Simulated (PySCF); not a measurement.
# NMR shielding calculation, with input and output: C₇H₂₂Si₃

System: C₇H₂₂Si₃.
Method: GIAO LDA/6-31G* NMR shielding, non-relativistic, gas phase (PySCF 2.14.0).

The geometry comes from this level: GFN2-xTB. Figures and captions count atoms from 1; the log counts them from 0 in places.

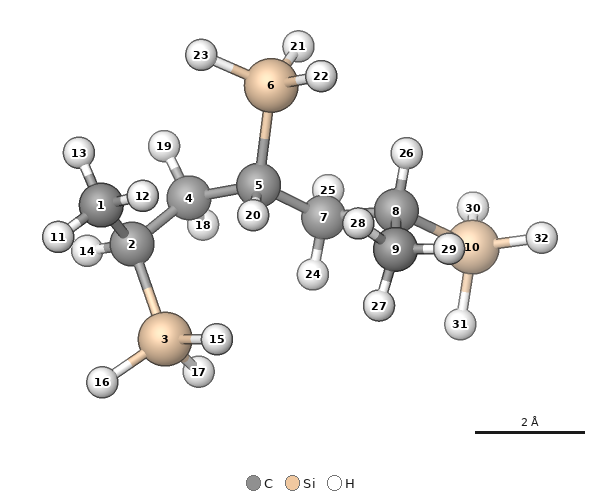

*The structure as given in the input (ball-and-stick view, seen at a tilt; atoms are numbered from 1 in the order of the input).*

Bond lengths as drawn: C–C 1.53 to 1.54 Å, C–H 1.09 to 1.10 Å, C–Si 1.91 Å and H–Si 1.46 to 1.47 Å.

**The input**
```
{"job": {"xc": "LDA", "basis": "6-31G*", "kind": "nmr", "pop": false}, "charge": 0, "multiplicity": 1}
C     -3.332080    -0.182364     0.089023
C     -2.438487    -0.458120    -1.118121
Si    -1.742729    -2.237030    -1.094634
C     -1.358475     0.617153    -1.271819
C     -0.311460     0.631363    -0.139709
Si    -0.382737     2.250017     0.868080
C      1.081021     0.354248    -0.719153
C      2.217235     0.289853     0.303007
C      1.991591    -0.813026     1.334780
Si     3.890913     0.054272    -0.586152
H     -4.135625    -0.914437     0.146527
H     -2.767126    -0.227904     1.017675
H     -3.779499     0.809118     0.017337
H     -3.076111    -0.383585    -2.009798
H     -1.050939    -2.552089     0.157374
H     -2.867284    -3.165594    -1.236199
H     -0.821393    -2.410181    -2.220232
H     -0.849830     0.454895    -2.226509
H     -1.852622     1.592081    -1.347995
H     -0.547994    -0.194567     0.535815
H      0.276712     3.323471     0.120218
H      0.253984     2.094941     2.179045
H     -1.784188     2.612363     1.092543
H      1.047210    -0.596869    -1.262493
H      1.313353     1.136921    -1.448351
H      2.244073     1.247857     0.835826
H      1.837189    -1.770503     0.839475
H      1.122054    -0.605399     1.956478
H      2.853707    -0.906401     1.993050
H      4.093896     1.149501    -1.536920
H      3.890318    -1.222304    -1.304675
H      4.970103     0.053924     0.403802
```

The first line tells a small driver script what to run in PySCF; the rest is the geometry in Å.

Hardware: 1 CPU thread, shared host.

Command:
```bash
OMP_NUM_THREADS=1 python <driver script> task.json out
```

**Output**
```
coarse grid: 26120 points
cycle   1  E = -1142.1100861447  dE =  3.043e-01  |g| = 8.112e-01  |ddm| = 4.733e+00
cycle   2  E = -1141.6985787652  dE =  4.115e-01  |g| = 1.447e+00  |ddm| = 2.647e+00
cycle   3  E = -1142.2924115219  dE = -5.938e-01  |g| = 1.357e-01  |ddm| = 1.909e+00
cycle   4  E = -1142.2973748263  dE = -4.963e-03  |g| = 5.832e-02  |ddm| = 2.473e-01
cycle   5  E = -1142.2982099379  dE = -8.351e-04  |g| = 1.476e-02  |ddm| = 6.913e-02
cycle   6  E = -1142.2982645114  dE = -5.457e-05  |g| = 5.292e-03  |ddm| = 2.176e-02
cycle   7  E = -1142.2982718319  dE = -7.320e-06  |g| = 1.124e-03  |ddm| = 6.536e-03
final grid: 232424 points
cycle   8  E = -1142.1911113349  dE = -1.013e-04  |g| = 8.115e-03  |ddm| = 5.632e-02
cycle   9  E = -1142.1910794458  dE =  3.189e-05  |g| = 1.344e-02  |ddm| = 2.214e-02
cycle  10  E = -1142.1911283838  dE = -4.894e-05  |g| = 1.410e-03  |ddm| = 1.569e-02
cycle  11  E = -1142.1911289601  dE = -5.763e-07  |g| = 3.899e-04  |ddm| = 2.435e-03
cycle  12  E = -1142.1911289985  dE = -3.839e-08  |g| = 7.686e-05  |ddm| = 4.203e-04
cycle  13  E = -1142.1911290000  dE = -1.500e-09  |g| = 2.210e-05  |ddm| = 1.106e-04
cycle  14  E = -1142.1911290001  dE = -1.419e-10  |g| = 6.538e-06  |ddm| = 3.335e-05
```

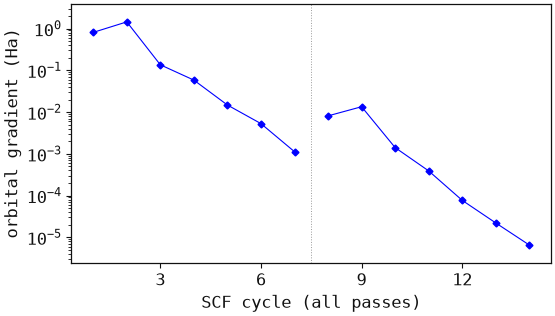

*Convergence of the self-consistent field: orbital gradient against the SCF cycle. The dotted line marks the change from a coarse to the final integration grid.*

The first 7 cycles use a coarse grid, the final grid takes over at cycle 8, and the field converges after 14 cycles in all.

```
converged SCF energy = -1142.1911290001

GIAO shielding tensors (ppm)
atom      isotropic    diamagn.    paramagn.     s11        s22        s33       span
  0 C      175.722     249.682     -73.960    160.530    173.180    193.456     32.927
  1 C      170.022     237.709     -67.687    160.791    164.764    184.512     23.721
  2 Si     438.831     884.031    -445.200    401.722    423.561    491.210     89.488
  3 C      151.941     247.302     -95.361    139.942    151.432    164.449     24.507
  4 C      172.978     247.385     -74.407    159.933    172.658    186.342     26.409
  5 Si     433.453     886.904    -453.451    394.320    418.070    487.970     93.650
  6 C      147.996     248.250    -100.254    126.032    145.034    172.922     46.890
  7 C      172.405     242.588     -70.183    165.760    170.588    180.868     15.108
  8 C      177.300     251.151     -73.850    162.419    176.734    192.748     30.329
  9 Si     429.033     884.144    -455.111    388.538    402.311    496.251    107.713
 10 H       30.623      29.313       1.310     25.467     28.872     37.530     12.063
 11 H       30.691      32.204      -1.513     26.781     31.260     34.032      7.251
 12 H       30.807      30.578       0.229     26.623     28.480     37.319     10.696
 13 H       30.042      28.066       1.976     26.014     27.074     37.038     11.024
 14 H       27.634      32.494      -4.860     23.927     28.030     30.945      7.018
 15 H       27.865      29.890      -2.025     24.100     25.641     33.855      9.756
 16 H       27.685      31.316      -3.631     23.866     26.443     32.745      8.878
 17 H       30.030      32.932      -2.902     25.830     30.875     33.385      7.555
 18 H       29.713      32.275      -2.562     24.871     30.285     33.983      9.111
 19 H       30.076      36.639      -6.563     25.314     31.300     33.615      8.301
 20 H       27.939      31.659      -3.720     24.485     25.991     33.340      8.855
 21 H       27.391      31.865      -4.474     23.051     26.400     32.722      9.671
 22 H       27.830      31.901      -4.071     23.558     27.419     32.511      8.953
 23 H       29.892      35.409      -5.517     24.413     32.305     32.956      8.543
 24 H       29.838      34.133      -4.295     24.499     31.827     33.187      8.689
 25 H       30.394      31.297      -0.904     26.158     30.520     34.502      8.344
 26 H       31.130      32.985      -1.856     27.774     29.501     36.114      8.341
 27 H       30.157      33.434      -3.278     25.195     30.659     34.616      9.420
 28 H       30.635      31.072      -0.437     25.422     28.864     37.620     12.198
 29 H       27.740      29.553      -1.813     23.858     26.105     33.257      9.398
 30 H       27.906      29.877      -1.971     24.570     26.613     32.537      7.967
 31 H       27.687      28.966      -1.278     23.965     25.449     33.648      9.684
```

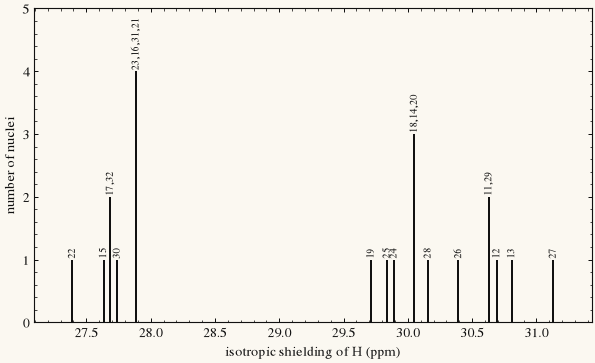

*Isotropic shieldings of the hydrogen nuclei in this fixed geometry, labelled by atom number; shielding grows to the right, so chemical shift grows to the left.*

The least shielded is H22 (27.4 ppm), the most shielded H27 (31.1 ppm).

**Key numbers**

```tsv
quantity	value
outcome	converged
total energy	−1142.191129 hartree
HOMO	−6.61 eV
LUMO	−0.03 eV
dipole moment	0.87 D
isotropic shielding, C	148.0 to 177.3 ppm
isotropic shielding, Si	429.0 to 438.8 ppm
isotropic shielding, H	27.4 to 31.1 ppm
wall time	1.7 min
peak memory	1.1 GiB
```

Hardware: one thread of Arm Neoverse N1. The machine was shared with other jobs.
